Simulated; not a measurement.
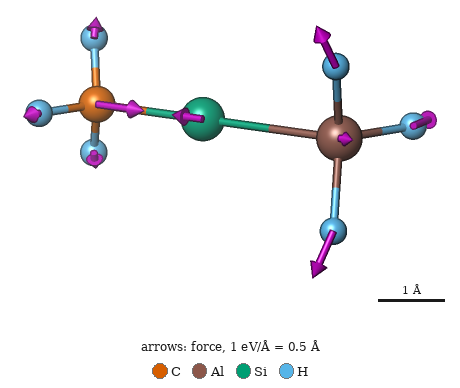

Starting geometry of CH₆AlSi (charge +1) with the computed forces as purple arrows. The picture is a ball-and-stick view, seen at a tilt.

These are results of RKS PBE-D4/def2-SVP, not measurements.

Input
```yaml
crystal:
  periodic: [false, false, false]
  atoms:
    - {symbol: C, position_ang: [-0.866498, 1.544966, -1.221222]}
    - {symbol: Al, position_ang: [0.893503, -1.592740, 1.259267]}
    - {symbol: Si, position_ang: [-0.097243, 0.175376, -0.137190]}
    - {symbol: H, position_ang: [-0.605479, 1.393319, -2.273493]}
    - {symbol: H, position_ang: [-1.957503, 1.537913, -1.131462]}
    - {symbol: H, position_ang: [-0.500840, 2.529681, -0.913009]}
    - {symbol: H, position_ang: [2.389608, -1.486682, 1.012648]}
    - {symbol: H, position_ang: [0.276956, -2.882464, 0.742662]}
    - {symbol: H, position_ang: [0.479683, -1.241100, 2.678951]}
basis:
  gaussian: {orbitals: def2-SVP}
total_charge: 1
hamiltonian: {xc: pbe, dispersion: d4}
relax: {f_tol: 0.03, max_steps: 250}
```

Launched with:
```bash
dft run in.yaml --threads 2 --pin off --events-out ev --progress --plain --max-ram 4352MiB
```

> Is this structure relaxed? If not, where do the atoms go?

It isn't relaxed: the largest force vector, on C1, is 1.73 eV/Å. The final displacements have little in common with the starting forces (cosine between the two patterns −0.04). The atom that moves furthest after the best rigid fit is H8 (1.97 Å). Largest moves by element: H 1.97 Å, Si 0.61 Å, Al 0.36 Å, C 0.33 Å. Among the contacts that change: Si3–H8 3.204 → 1.643 Å, Al2–H8 1.520 → 1.955 Å, Al2–H7 1.520 → 1.582 Å, C1–Si3 1.909 → 1.855 Å. Bond angles that change, for instance: H7–Al2–H9 113.8° → 149.8°, C1–Si3–Al2 179.9° → 152.7°, Si3–Al2–H9 104.7° → 107.8°. After 19 geometry steps the energy has fallen by 42.3 kcal/mol. The largest force component goes from 1.4 to 0.021 eV/Å. The forces were under the threshold at step 4 (counted from 0), but the run went on from there. The run took 26 s on 2 threads of Arm Neoverse V2, with other jobs on the host.
